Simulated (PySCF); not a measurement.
# Solver options tried on AsSe, part 2 of 2

PySCF 2.14.0; each run moves one setting of the base script, with the edits that it forces. The steps go on from the part before.

## Step 4: Initial guess core

Run 2 changes initial guess: minao → core.

Contents of input.py:

```python
from pyscf import gto, scf
from pyscf.geomopt.geometric_solver import optimize

mol = gto.M(
    atom='As 0 0 0; Se 0 0 2.405',
    basis='sbkjc',
    ecp={'As': 'sbkjc', 'Se': 'sbkjc'},
    charge=0,
    spin=1,
    verbose=4,
)
mf = scf.ROHF(mol)
mf = mf.density_fit(auxbasis='def2-universal-jkfit')
mf.init_guess = 'core'
mf.kernel()
mol_eq = optimize(mf, maxsteps=30)
print('optimised geometry (angstrom)')
print(mol_eq.tostring('raw'))
print('orbital energies (hartree):', mf.mo_energy[..., max(0, mol.nelec[1]-3):mol.nelec[0]+3].round(4))
```

Command:

```console
$ OMP_NUM_THREADS=1 python input.py
```

Log:

```text
[... 22 set-up lines left out, the same as in an earlier log ...]
initial guess = core
[... 6 set-up lines left out, the same as in an earlier log ...]
SCF conv_tol = 1e-09
[... 4 set-up lines left out, the same as in an earlier log ...]
Set gradient conv threshold to 3.16228e-05
[... 2 set-up lines left out, the same as in an earlier log ...]
init E= -14.4279040859025

WARN: HOMO -0.0544578815721348 >= LUMO -0.0544578815721341

cycle= 1 E= -15.0964651970115  delta_E= -0.669  |g|= 0.264  |ddm|= 1.71
  HOMO = -0.218095122707271  LUMO = -0.0993847773678583  gap/eV = 3.23027
cycle= 2 E= -15.0353683648747  delta_E= 0.0611  |g|= 0.446  |ddm|= 0.808
  HOMO = -0.19780447692703  LUMO = -0.0742433912032762  gap/eV = 3.36227
cycle= 3 E= -15.1454834428285  delta_E= -0.11  |g|= 0.0204  |ddm|= 0.457
  HOMO = -0.175603645144573  LUMO = -0.0593221757888963  gap/eV = 3.16418
cycle= 4 E= -15.1466208840368  delta_E= -0.00114  |g|= 0.0207  |ddm|= 0.0603
  HOMO = -0.175717647854186  LUMO = -0.0596951675941603  gap/eV = 3.15713
cycle= 5 E= -15.1479705438496  delta_E= -0.00135  |g|= 0.019  |ddm|= 0.0745
  HOMO = -0.178319107450187  LUMO = -0.0612691934230886  gap/eV = 3.18509
cycle= 6 E= -15.1496289172738  delta_E= -0.00166  |g|= 0.00519  |ddm|= 0.141
  HOMO = -0.179070933775215  LUMO = -0.0599602703982524  gap/eV = 3.24117
cycle= 7 E= -15.1492763149663  delta_E= 0.000353  |g|= 0.00828  |ddm|= 0.0608
  HOMO = -0.178639362158297  LUMO = -0.060163877021508  gap/eV = 3.22388
cycle= 8 E= -15.1495907707391  delta_E= -0.000314  |g|= 0.00523  |ddm|= 0.0346
  HOMO = -0.178629413634275  LUMO = -0.060520615067421  gap/eV = 3.21390
cycle= 9 E= -15.1497802164817  delta_E= -0.000189  |g|= 0.00136  |ddm|= 0.0455
  HOMO = -0.177933015984006  LUMO = -0.060533408193684  gap/eV = 3.19461
cycle= 10 E= -15.1497865946636  delta_E= -6.38e-06  |g|= 0.000234  |ddm|= 0.00727
  HOMO = -0.177816677408165  LUMO = -0.0605568116348043  gap/eV = 3.19080
cycle= 11 E= -15.1497869034913  delta_E= -3.09e-07  |g|= 5.03e-05  |ddm|= 0.00243
  HOMO = -0.17781988572256  LUMO = -0.0605529826383024  gap/eV = 3.19099
cycle= 12 E= -15.149786914603  delta_E= -1.11e-08  |g|= 1.71e-05  |ddm|= 0.000509
  HOMO = -0.177820687996302  LUMO = -0.0605522561870335  gap/eV = 3.19104
cycle= 13 E= -15.1497869156225  delta_E= -1.02e-09  |g|= 5.35e-06  |ddm|= 0.000155
  HOMO = -0.177821097588854  LUMO = -0.0605523835944208  gap/eV = 3.19104
cycle= 14 E= -15.1497869157307  delta_E= -1.08e-10  |g|= 1.79e-07  |ddm|= 3.52e-05
  HOMO = -0.177821131351866  LUMO = -0.0605524074135529  gap/eV = 3.19104
Extra cycle  E= -15.1497869157308  delta_E= -1.14e-13  |g|= 7.16e-08  |ddm|= 6.39e-07
converged SCF energy = -15.1497869157308
Create scanner for <class 'pyscf.df.grad.rohf.Gradients'>
Create scanner for <class 'pyscf.df.df_jk.DFROHF'>
input.py

Current date and time:

#|     Arguments passed to driver run_optimizer():      |#
logIni                    <dir>
maxiter                   30
----------------------------------------------------------
Custom engine selected.
Bonds will be generated from interatomic distances less than 1.20 times sum of covalent radii
6 internal coordinates being used (instead of 6 Cartesians)
Internal coordinate system (atoms numbered from 1):
Distance 1-2
Translation-X 1-2
Translation-Y 1-2
Translation-Z 1-2
Rotation-A 1-2
Rotation-B 1-2
Rotation-C 1-2
> ===== Optimization Info: ====
> Job type: Energy minimization
> Maximum number of optimization cycles: 30
> Initial / maximum trust radius (Angstrom): 0.100 / 0.300
> Convergence Criteria:
> Will converge when all 5 criteria are reached:
>  |Delta-E| < 1.00e-06
>  RMS-Grad  < 3.00e-04
>  Max-Grad  < 4.50e-04
>  RMS-Disp  < 1.20e-03
>  Max-Disp  < 1.80e-03
> === End Optimization Info ===

Geometry optimization cycle 1
Cartesian coordinates (Angstrom)
 Atom        New coordinates             dX        dY        dZ
  As   0.000000   0.000000   0.000000    0.000000  0.000000  0.000000
  Se   0.000000   0.000000   2.405000    0.000000  0.000000 -0.000000

WARN: Mole.unit (angstrom) is changed to Bohr

New geometry
   1 As     0.000000000000   0.000000000000   0.000000000000 AA    0.000000000000   0.000000000000   0.000000000000 Bohr
   2 Se     0.000000000000   0.000000000000   2.405000000000 AA    0.000000000000   0.000000000000   4.544791329579 Bohr

******** <class 'pyscf.scf.hf.DFROHF_Scanner'> ********
method = DFROHF_Scanner
initial guess = core
damping factor = 0
level_shift factor = 0
DIIS = <class 'pyscf.scf.diis.CDIIS'>
diis_start_cycle = 1
diis_space = 8
diis_damp = 0
SCF conv_tol = 1e-09
SCF conv_tol_grad = None
SCF max_cycles = 50
direct_scf = False
num. doubly occ = 5  num. singly occ = 1
Set gradient conv threshold to 3.16228e-05
******** <class 'pyscf.df.df.DF'> ********
auxbasis = def2-universal-jkfit
init E= -15.1497869157308
  HOMO = -0.177821138215293  LUMO = -0.0605524089848345  gap/eV = 3.19104
cycle= 1 E= -15.1497869157308  delta_E= -2.49e-14  |g|= 7.57e-08  |ddm|= 3.35e-07
  HOMO = -0.177821120592682  LUMO = -0.0605524079165739  gap/eV = 3.19104
Extra cycle  E= -15.1497869157309  delta_E= -1.42e-14  |g|= 5.79e-08  |ddm|= 1.95e-07
converged SCF energy = -15.1497869157309

******** <class 'pyscf.grad.rhf.Gradients_Scanner'> for <class 'pyscf.scf.hf.DFROHF_Scanner'> ********
unit = Eh/Bohr
--------------- DFROHF_Scanner gradients ---------------
         x                y                z
0 As    -0.0000000000     0.0000000000    -0.0581003764
1 Se    -0.0000000000     0.0000000000     0.0581003764
----------------------------------------------
cycle 1: E = -15.1497869157  dE = -15.1498  norm(grad) = 0.0821663
Step    0 : Gradient = 5.810e-02/5.810e-02 (rms/max) Energy = -15.1497869157
Hessian Eigenvalues: 5.00000e-02 5.00000e-02 5.00000e-02 ... 5.00000e-02 5.00000e-02 1.14125e-01

Geometry optimization cycle 2
Cartesian coordinates (Angstrom)
 Atom        New coordinates             dX        dY        dZ
  As   0.000000  -0.000000   0.100000    0.000000 -0.000000  0.100000
  Se   0.000000  -0.000000   2.305000    0.000000 -0.000000 -0.100000
New geometry
   1 As     0.000000000000  -0.000000000000   0.100000000003 AA    0.000000000000  -0.000000000000   0.188972612463 Bohr
   2 Se     0.000000000000  -0.000000000000   2.304999999997 AA    0.000000000000  -0.000000000000   4.355818717116 Bohr

******** <class 'pyscf.scf.hf.DFROHF_Scanner'> ********
method = DFROHF_Scanner
initial guess = core
damping factor = 0
level_shift factor = 0
DIIS = <class 'pyscf.scf.diis.CDIIS'>
diis_start_cycle = 1
diis_space = 8
diis_damp = 0
SCF conv_tol = 1e-09
SCF conv_tol_grad = None
SCF max_cycles = 50
direct_scf = False
num. doubly occ = 5  num. singly occ = 1
Set gradient conv threshold to 3.16228e-05
******** <class 'pyscf.df.df.DF'> ********
auxbasis = def2-universal-jkfit
init E= -15.2274876117561
  HOMO = -0.150695578304778  LUMO = -0.0234039612610201  gap/eV = 3.46378
cycle= 1 E= -15.1611810349172  delta_E= 0.0663  |g|= 0.037  |ddm|= 0.171
  HOMO = -0.165690194839033  LUMO = -0.0468173092722658  gap/eV = 3.23470
cycle= 2 E= -15.1621636233447  delta_E= -0.000983  |g|= 0.00788  |ddm|= 0.0783
  HOMO = -0.162067514204477  LUMO = -0.0430563295417925  gap/eV = 3.23846
cycle= 3 E= -15.1622805568902  delta_E= -0.000117  |g|= 0.00895  |ddm|= 0.0247
  HOMO = -0.160595017322709  LUMO = -0.0425993324452767  gap/eV = 3.21083
cycle= 4 E= -15.1623307736814  delta_E= -5.02e-05  |g|= 0.00339  |ddm|= 0.0104
  HOMO = -0.160515682715015  LUMO = -0.0430265845194884  gap/eV = 3.19704
cycle= 5 E= -15.1623689355963  delta_E= -3.82e-05  |g|= 0.0014  |ddm|= 0.0174
  HOMO = -0.160196519544121  LUMO = -0.0429620647521699  gap/eV = 3.19011
cycle= 6 E= -15.162374280208  delta_E= -5.34e-06  |g|= 0.000372  |ddm|= 0.00671
  HOMO = -0.160152938754257  LUMO = -0.0429497509756307  gap/eV = 3.18926
cycle= 7 E= -15.1623751383532  delta_E= -8.58e-07  |g|= 0.000138  |ddm|= 0.00279
  HOMO = -0.160161143544017  LUMO = -0.0429588678725588  gap/eV = 3.18924
cycle= 8 E= -15.1623752192113  delta_E= -8.09e-08  |g|= 1.16e-05  |ddm|= 0.00108
  HOMO = -0.16015950936747  LUMO = -0.0429554530765244  gap/eV = 3.18928
cycle= 9 E= -15.1623752199937  delta_E= -7.82e-10  |g|= 1.19e-06  |ddm|= 0.000118
  HOMO = -0.160159221552184  LUMO = -0.0429553529340172  gap/eV = 3.18928
Extra cycle  E= -15.1623752199964  delta_E= -2.7e-12  |g|= 5.24e-07  |ddm|= 3.17e-06
converged SCF energy = -15.1623752199964

******** <class 'pyscf.grad.rhf.Gradients_Scanner'> for <class 'pyscf.scf.hf.DFROHF_Scanner'> ********
unit = Eh/Bohr
--------------- DFROHF_Scanner gradients ---------------
         x                y                z
0 As     0.0000000000    -0.0000000000    -0.0000842780
1 Se    -0.0000000000    -0.0000000000     0.0000842780
----------------------------------------------
cycle 2: E = -15.16237522  dE = -0.0125883  norm(grad) = 0.000119187
Step    1 : Displace = 1.000e-01/1.000e-01 (rms/max) Trust = 1.000e-01 (=) Grad = 8.428e-05/8.428e-05 (rms/max) E (change) = -15.1623752200 (-1.259e-02) Quality = 0.912
Hessian Eigenvalues: 5.00000e-02 5.00000e-02 5.00000e-02 ... 5.00000e-02 5.00000e-02 1.53504e-01

Geometry optimization cycle 3
Cartesian coordinates (Angstrom)
 Atom        New coordinates             dX        dY        dZ
  As  -0.000000   0.000000   0.100145   -0.000000  0.000000  0.000145
  Se   0.000000  -0.000000   2.304855    0.000000  0.000000 -0.000145
New geometry
   1 As    -0.000000000000   0.000000000000   0.100145266530 AA   -0.000000000000   0.000000000000   0.189247126413 Bohr
   2 Se     0.000000000000  -0.000000000000   2.304854733470 AA    0.000000000000  -0.000000000000   4.355544203166 Bohr

******** <class 'pyscf.scf.hf.DFROHF_Scanner'> ********
method = DFROHF_Scanner
initial guess = core
damping factor = 0
level_shift factor = 0
DIIS = <class 'pyscf.scf.diis.CDIIS'>
diis_start_cycle = 1
diis_space = 8
diis_damp = 0
SCF conv_tol = 1e-09
SCF conv_tol_grad = None
SCF max_cycles = 50
direct_scf = False
num. doubly occ = 5  num. singly occ = 1
Set gradient conv threshold to 3.16228e-05
******** <class 'pyscf.df.df.DF'> ********
auxbasis = def2-universal-jkfit
init E= -15.1624713879179
  HOMO = -0.160125644970063  LUMO = -0.0429029364567243  gap/eV = 3.18979
cycle= 1 E= -15.1623752288648  delta_E= 9.62e-05  |g|= 5.86e-05  |ddm|= 0.000302
  HOMO = -0.160137694778714  LUMO = -0.0429332365242293  gap/eV = 3.18930
cycle= 2 E= -15.162375230992  delta_E= -2.13e-09  |g|= 1.7e-05  |ddm|= 0.000121
  HOMO = -0.160134605933931  LUMO = -0.0429285730652404  gap/eV = 3.18934
cycle= 3 E= -15.1623752313303  delta_E= -3.38e-10  |g|= 1.8e-05  |ddm|= 4.47e-05
  HOMO = -0.160128727453451  LUMO = -0.0429267607176852  gap/eV = 3.18923
Extra cycle  E= -15.1623752314555  delta_E= -1.25e-10  |g|= 1.38e-05  |ddm|= 4.23e-05
converged SCF energy = -15.1623752314555

******** <class 'pyscf.grad.rhf.Gradients_Scanner'> for <class 'pyscf.scf.hf.DFROHF_Scanner'> ********
unit = Eh/Bohr
--------------- DFROHF_Scanner gradients ---------------
         x                y                z
0 As    -0.0000000000     0.0000000000     0.0000429862
1 Se     0.0000000000    -0.0000000000    -0.0000429862
----------------------------------------------
cycle 3: E = -15.1623752315  dE = -1.14592e-08  norm(grad) = 6.07916e-05
Step    2 : Displace = 1.453e-04/1.453e-04 (rms/max) Trust = 1.414e-01 (+) Grad = 4.299e-05/4.299e-05 (rms/max) E (change) = -15.1623752315 (-1.146e-08) Quality = 0.495
Hessian Eigenvalues: 5.00000e-02 5.00000e-02 5.00000e-02 ... 5.00000e-02 5.00000e-02 1.53504e-01
Converged! =D

    #| If this code has benefited your research, please support us by citing: |#
    #| Wang, L.-P.; Song, C.C. (2016) "Geometry optimization made simple with |#
    #| translation and rotation coordinates", J. Chem, Phys. 144, 214108.     |#
    #|                                     |#
optimised geometry (angstrom)
As         -0.00000000        0.00000000        0.10014527
Se          0.00000000       -0.00000000        2.30485473
orbital energies (hartree): [-0.4011 -0.3684 -0.3473 -0.1778 -0.0606  0.0528  0.2787]
```

It took 2.2 s on 1 thread of Arm Neoverse V1, shared host.

Result: at the starting geometry E(SCF) = -15.149787 Eh (no change), 14 cycles, optimised bond 2.205 Å in 3 steps; the optimisation lowers the energy by 0.343 eV.

Relaxation path:

```csv
step,energy from step 1 (hartree)
1,0.000000
2,-0.012588
3,-0.012588
```

The bond:

```csv
bond,before (Å),after (Å),change (Å)
As1–Se2,2.405,2.205,-0.200
```

## Step 5: All runs together

What follows sums up all 2 parts.

```csv
run,E(SCF) (hartree),from base (eV),cycles,after the SCF
base,-15.149787,0,14,"bond 2.205 Å, -0.343 eV"
convergence threshold 1e-16 hartree,-15.149787,0.0000,22,"bond 2.205 Å, -0.343 eV"
initial guess core,-15.149787,0.0000,14,"bond 2.205 Å, -0.343 eV"
```

SCF columns refer to the geometry typed in the script.

Wall time on 1 thread of Arm Neoverse V1, shared host, start-up included: base 2.3 s; convergence threshold 1e-16 hartree 2.4 s; initial guess core 2.2 s.

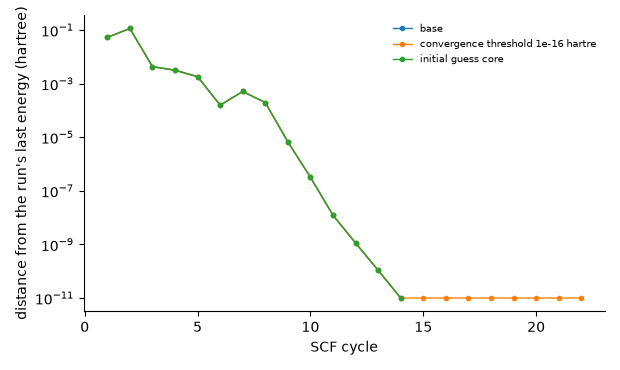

Convergence of the SCF energy, run by run.

No change of the SCF energy comes from convergence threshold 1e-16 hartree or initial guess core. PySCF falls back to minao for a guess that it doesn't know or can't read, so that run repeats the base.
